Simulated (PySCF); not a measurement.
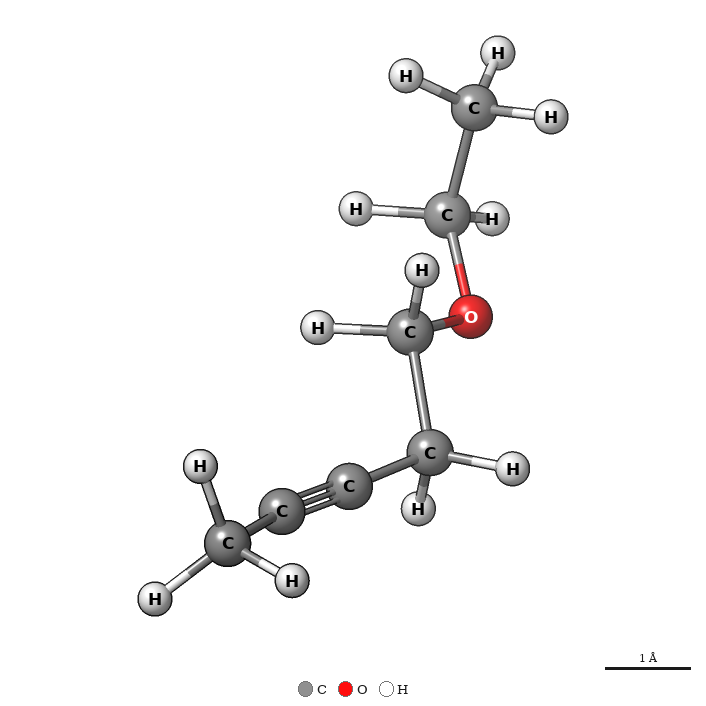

Ball-and-stick drawing of a structure. Double and triple bonds are drawn as two and three sticks.

Geometry: a frame of a GFN2-xTB molecular-dynamics simulation, not a minimum.

Identify the structure.

The molecule is C7H12O. SMILES: `CC#CCCOCC`. It has no ring. Among its groups: ether, alkyne. Coordination, clear cases only: 5 C tetrahedral; 1 C linear; 1 O bent.

The PBE0/pcSseg-1 NMR shielding run behind this (20 atoms in its input) needed 73 s on one thread (processor not recorded).
